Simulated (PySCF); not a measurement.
**Geometry relaxation, with input and output: CH2F2Si (charge +1)**

The run: geometry relaxation of CH2F2Si, charge +1, multiplicity 2, SMILES [CH2+][Si](F)F. Method and program: PBE0-D3(BJ)/def2-SVP geometry optimisation, gas phase (PySCF 2.14.0).

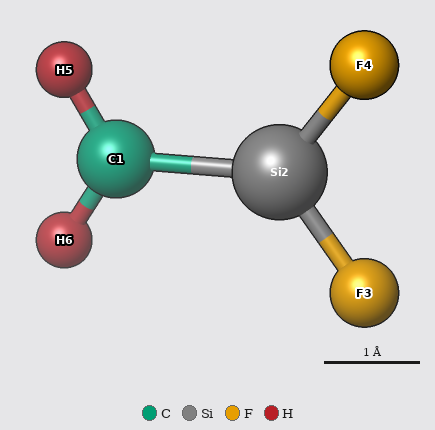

Figure 1. The starting structure (ball-and-stick view, seen at a tilt; atoms are numbered from 1 in the order of the input).

## Summary

```csv
quantity,value
outcome,converged
total energy,−527.575099 hartree
⟨S²⟩,0.753
point group,C2v
hardware,"1 CPU thread, shared host"
wall time,31 s
peak memory,0.48 GiB
```

## The input
```
{"job": {"xc": "PBE0", "basis": "def2-SVP", "d3": "d3bj", "grid": 1, "kind": "geom"}, "charge": 1, "multiplicity": 2}
C      1.035967     0.243013    -0.103663
Si    -0.719017     0.404221     0.304782
F     -1.827220     1.063290    -0.560765
F     -1.430339    -0.088276     1.594445
H      1.741658    -0.238444     0.573218
H      1.445647     0.621802    -1.039941
```

The first line tells a small driver script what to run in PySCF; the rest is the geometry in Å.

Launched with:
```bash
OMP_NUM_THREADS=1 python <driver script> task.json out
```

## Log
```
step   0  E = -527.57132598  max force = 0.016225
step   1  E = -527.57420880  max force = 0.009176
step   2  E = -527.57482644  max force = 0.003388
step   3  E = -527.57497604  max force = 0.000949
step   4  E = -527.57501633  max force = 0.000595
step   5  E = -527.57503019  max force = 0.000455
step   6  E = -527.57504796  max force = 0.000692
step   7  E = -527.57506372  max force = 0.000914
step   8  E = -527.57507966  max force = 0.000546
step   9  E = -527.57509248  max force = 0.000459
step  10  E = -527.57509929  max force = 0.000378
optimisation converged
```

## Trajectory as extended XYZ (Å, eV, eV/Å), 11 frames, from step=0 to step=10
```
6
Properties=species:S:1:pos:R:3:forces:R:3 step=0 energy=-14355.94700
C     1.0360    0.2430   -0.1037   -0.8343   0.0750   0.1965
Si   -0.7190    0.4042    0.3048    0.5344  -0.0529  -0.1200
F    -1.8272    1.0633   -0.5608    0.0371   0.3731  -0.7714
F    -1.4303   -0.0883    1.5944    0.2882  -0.3931   0.6845
H     1.7417   -0.2384    0.5732    0.0471  -0.1751   0.3316
H     1.4457    0.6218   -1.0399   -0.0725   0.1731  -0.3212
6
Properties=species:S:1:pos:R:3:forces:R:3 step=1 energy=-14356.02545
C     0.9354    0.0868   -0.1494   -0.0530   0.0979   0.0857
Si   -0.7143    0.5376    0.3634    0.4719  -0.1772  -0.2140
F    -1.6358    1.3443   -0.6059   -0.1576  -0.0466   0.2343
F    -1.2540    0.1043    1.7628   -0.2106   0.1610  -0.0972
H     1.5983   -0.4708    0.5271   -0.0333   0.0050  -0.0459
H     1.3170    0.4035   -1.1302   -0.0173  -0.0401   0.0371
6
Properties=species:S:1:pos:R:3:forces:R:3 step=2 energy=-14356.04226
C     0.9499    0.0888   -0.1428   -0.0472   0.1110  -0.1249
Si   -0.7056    0.5348    0.3356    0.1742  -0.0910   0.0642
F    -1.6823    1.3407   -0.5765   -0.0069  -0.0338   0.0189
F    -1.2583    0.1240    1.7356   -0.1315   0.0496   0.0191
H     1.6006   -0.4750    0.5377   -0.0195  -0.0131   0.0271
H     1.3423    0.3923   -1.1220    0.0309  -0.0227  -0.0044
6
Properties=species:S:1:pos:R:3:forces:R:3 step=3 energy=-14356.04633
C     0.9559    0.0979   -0.1472   -0.0217   0.0052   0.0051
Si   -0.6985    0.5300    0.3392    0.0153  -0.0157   0.0370
F    -1.6810    1.3243   -0.5756   -0.0293   0.0068  -0.0416
F    -1.2756    0.1341    1.7344   -0.0234   0.0134   0.0102
H     1.5905   -0.4719    0.5435    0.0488  -0.0052  -0.0139
H     1.3554    0.3915   -1.1265    0.0103  -0.0045   0.0031
6
Properties=species:S:1:pos:R:3:forces:R:3 step=4 energy=-14356.04742
C     0.9575    0.0988   -0.1411    0.0033  -0.0147   0.0159
Si   -0.6994    0.5277    0.3435    0.0121  -0.0182   0.0250
F    -1.6758    1.3131   -0.5864   -0.0154   0.0005  -0.0306
F    -1.2924    0.1430    1.7356    0.0084   0.0108  -0.0051
H     1.6054   -0.4711    0.5382   -0.0010   0.0110   0.0045
H     1.3513    0.3942   -1.1221   -0.0074   0.0106  -0.0096
6
Properties=species:S:1:pos:R:3:forces:R:3 step=5 energy=-14356.04780
C     0.9584    0.0996   -0.1366    0.0234  -0.0143   0.0056
Si   -0.7002    0.5241    0.3444   -0.0128   0.0043   0.0001
F    -1.6727    1.3006   -0.5982   -0.0042  -0.0131  -0.0085
F    -1.3000    0.1500    1.7364    0.0139   0.0066  -0.0046
H     1.6120   -0.4666    0.5402   -0.0091   0.0111   0.0098
H     1.3490    0.3980   -1.1184   -0.0112   0.0054  -0.0024
6
Properties=species:S:1:pos:R:3:forces:R:3 step=6 energy=-14356.04829
C     0.9614    0.1022   -0.1291    0.0232  -0.0018  -0.0059
Si   -0.7018    0.5189    0.3425   -0.0346   0.0228  -0.0356
F    -1.6734    1.2739   -0.6196    0.0128  -0.0235   0.0171
F    -1.3084    0.1623    1.7357    0.0154  -0.0003   0.0068
H     1.6201   -0.4550    0.5500   -0.0104   0.0096   0.0114
H     1.3487    0.4033   -1.1117   -0.0064  -0.0069   0.0062
6
Properties=species:S:1:pos:R:3:forces:R:3 step=7 energy=-14356.04871
C     0.9648    0.1062   -0.1224    0.0036   0.0116  -0.0098
Si   -0.7042    0.5138    0.3372   -0.0354   0.0277  -0.0470
F    -1.6790    1.2444   -0.6408    0.0205  -0.0221   0.0285
F    -1.3117    0.1745    1.7342    0.0105  -0.0049   0.0134
H     1.6247   -0.4387    0.5651   -0.0030   0.0062   0.0071
H     1.3519    0.4056   -1.1057    0.0038  -0.0185   0.0078
6
Properties=species:S:1:pos:R:3:forces:R:3 step=8 energy=-14356.04915
C     0.9669    0.1098   -0.1194   -0.0173   0.0165  -0.0074
Si   -0.7063    0.5116    0.3312   -0.0168   0.0156  -0.0281
F    -1.6871    1.2254   -0.6524    0.0148  -0.0105   0.0192
F    -1.3082    0.1817    1.7329    0.0024  -0.0033   0.0112
H     1.6244   -0.4237    0.5791    0.0067   0.0033   0.0013
H     1.3570    0.4009   -1.1037    0.0103  -0.0216   0.0039
6
Properties=species:S:1:pos:R:3:forces:R:3 step=9 energy=-14356.04950
C     0.9674    0.1122   -0.1190   -0.0236   0.0096  -0.0010
Si   -0.7077    0.5122    0.3265    0.0082  -0.0025   0.0039
F    -1.6944    1.2169   -0.6566    0.0002   0.0039  -0.0012
F    -1.3024    0.1861    1.7324   -0.0034   0.0021   0.0033
H     1.6223   -0.4108    0.5900    0.0106   0.0024  -0.0026
H     1.3614    0.3891   -1.1055    0.0080  -0.0155  -0.0024
6
Properties=species:S:1:pos:R:3:forces:R:3 step=10 energy=-14356.04968
C     0.9669    0.1124   -0.1189   -0.0131  -0.0006   0.0025
Si   -0.7082    0.5137    0.3246    0.0175  -0.0106   0.0194
F    -1.6971    1.2145   -0.6585   -0.0082   0.0105  -0.0114
F    -1.2997    0.1912    1.7329   -0.0035   0.0058  -0.0023
H     1.6223   -0.4018    0.5962    0.0068   0.0026  -0.0023
H     1.3624    0.3757   -1.1085    0.0005  -0.0077  -0.0060
```

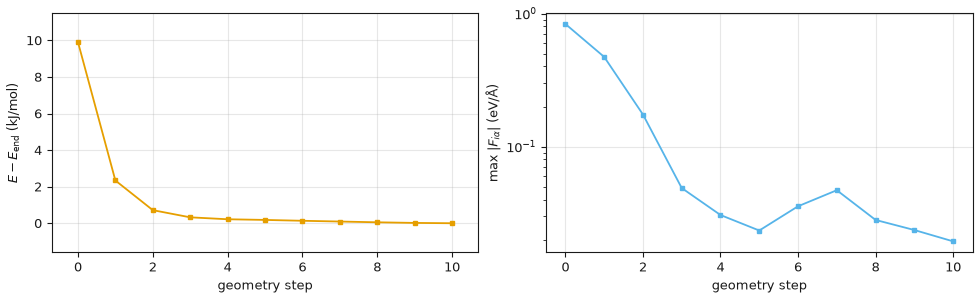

Figure 2. Progress of the relaxation, step by step (steps are counted from 0).

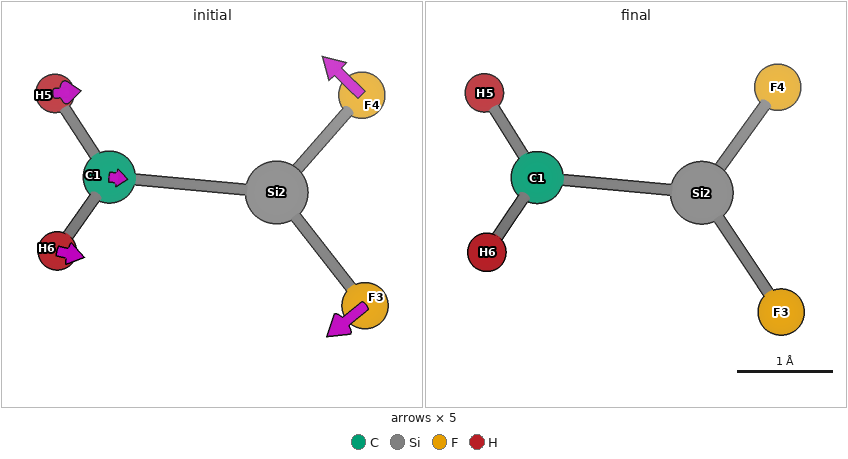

Figure 3. Before (left) and after (right) the relaxation, at one scale (ball-and-stick view, seen at a tilt). The pink arrows give the displacements, magnified 5 times. The energy falls by 9.91 kJ/mol in 10 geometry steps. Largest force component: 0.83 eV/Å at the start, 0.019 eV/Å at the end. F4 moves most after the best rigid fit: 0.12 Å. By element the largest moves are F 0.12 Å, H 0.07 Å, C 0.04 Å, Si 0.01 Å. Among the contacts that change: C1–Si2 1.809 → 1.779 Å, C1–H5 1.090 → 1.098 Å, Si2–F3 1.553 → 1.561 Å. Among the angles that change: F3–Si2–F4 105.7° → 114.9°, C1–Si2–F4 127.1° → 122.4°, C1–Si2–F3 127.2° → 122.8°. (Atoms are counted from 1 in the order of the input.)

Hardware used: one thread of Arm Neoverse N1. The machine was shared with other jobs.
